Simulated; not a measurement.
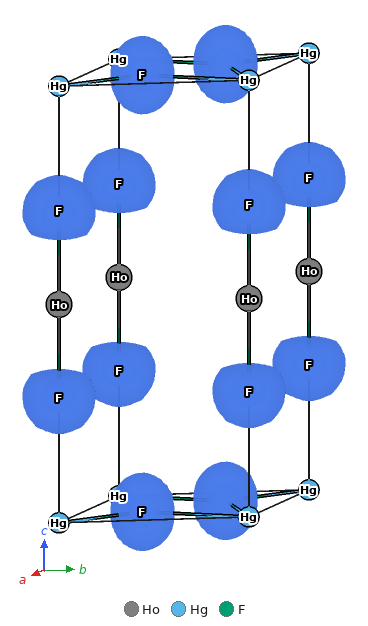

*HoHgF₄. Isosurface of the ELF at 0.75 (blue), seen slightly off an axis. Core shells and regions of very low density are left out. Sticks mark near contacts.*

Space group P6/mmm; a structure generated by program, which may or may not match a known phase; computed without spin polarisation; no Hubbard U on the f states and no spin–orbit coupling.

Method: DFT PBE, scalar-relativistic, plane waves, PAW; 4f electrons in the core of a trivalent norm-conserving potential.

In a pseudopotential calculation such maps are meaningful between the atoms, not at the nuclei.

The calculation's input:

```
crystal:
  lattice:
    - [4.1290413251, 0.0, 0.0]
    - [-2.0645206626, 3.5758546808, 0.0]
    - [0.0, 0.0, 9.3641714873]
  atoms:
    - { symbol: Ho, position: [0.0, 0.0, 0.5] }
    - { symbol: Hg, position: [0.0, 0.0, 0.0] }
    - { symbol: F, position: [0.0, 0.0, 0.7137368595] }
    - { symbol: F, position: [0.0, 0.0, 0.2862631405] }
    - { symbol: F, position: [0.3333333333, 0.6666666667, 0.0] }
    - { symbol: F, position: [0.6666666667, 0.3333333333, 0.0] }
basis:
  ecutwfc: 690
kpoints:
  mp_grid: { grid: [12, 12, 4] }
hamiltonian:
  xc: pbe
  pseudopotentials:
    kind: paw
    paw: { Ho: "pseudopotentials/pbe/nc/lanthanide_3plus/Ho.nc.paw" }
scf:
  occupations: { method: gaussian, width: 0.1 }
output:
  forces: true
  stress: true
  eigenvalues: true
  write_density: true
  write_potential: true
  elf: true
  volumetric_format: npy
relax:
  adjacent_minimum: "off"
  f_tol: 0.01
  max_steps: 80
  cell: { stress_tol: 0.05 }
```

Launched as:

```sh
dft run input.yaml --threads 1 --pin off --max-ram 2560MiB --backend cpu --events-out ev --progress --plain --runs-dir out
```

Below, planes, directions and counts refer to the conventional cell (a = 4.13 Å, b = 4.13 Å, c = 9.39 Å, α = 90.00°, β = 90.00°, γ = 120.00°).

The fields are those of the run's last geometry, not of the input's.

**Where are the electrons localised?**

The ELF exceeds this value in four regions wrapped around F (the valence shell of each), counted in one cell of 6 atoms. Regions shared between cells count once.

Values along some short contacts:
Ho–F (2.00 Å): the ELF peaks at about 0.80 in the valence shell of F, 0.5 Å from its nucleus, and drops to about 0.15 between the two atoms: no shared electron pair shows on this line. Hg–F (2.39 Å): the ELF is about 0.10 at the midpoint: no shared electron pair shows on this line.

Run time: the PBE cell relaxation behind this (6 atoms in its input) took 2.3 min of wall time on one thread of Intel Xeon at 2.7 GHz, with a peak memory of 0.75 GiB. The host was shared, and the program was a development build.
